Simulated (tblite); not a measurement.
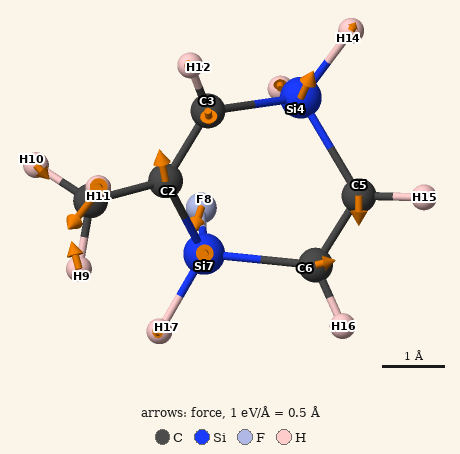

Starting geometry of C$_{5}$H$_{9}$FSi$_{2}$ with the computed forces as orange arrows. The picture is a ball-and-stick view, seen at a tilt.

Level of theory: tblite, GFN2-xTB geometry optimisation, gas phase. 

**Is this structure relaxed? If not, where do the atoms go?**

It isn't relaxed: the largest force vector, on a C atom, is 1.73 eV/Å. The final displacements have little in common with the starting forces (cosine between the two patterns 0.15). The atom that moves furthest after the best rigid fit is the F atom (2.25 Å). By element the largest moves are F 2.25 Å, H 2.01 Å, Si 0.78 Å, C 0.77 Å. Near-neighbour distances that change, for instance: Si–Si 3.002 → 3.418 Å, F–Si 1.672 → 1.625 Å, C–H 1.123 → 1.089 Å, H–Si 1.439 → 1.472 Å. Among the angles between lasting bonds that change: C–C–Si 114.5° → 125.4°, F–Si–H 112.3° → 102.9°, Si–C–C 115.6° → 123.8°. Among other motions, torsion angles change about C–Si by about 70°, C–Si by about 70°, C–Si by about 70°. The energy falls by 0.558 eV in 136 geometry steps. The run took 1.1 s on 1 thread of Arm Neoverse V1, on a shared host.
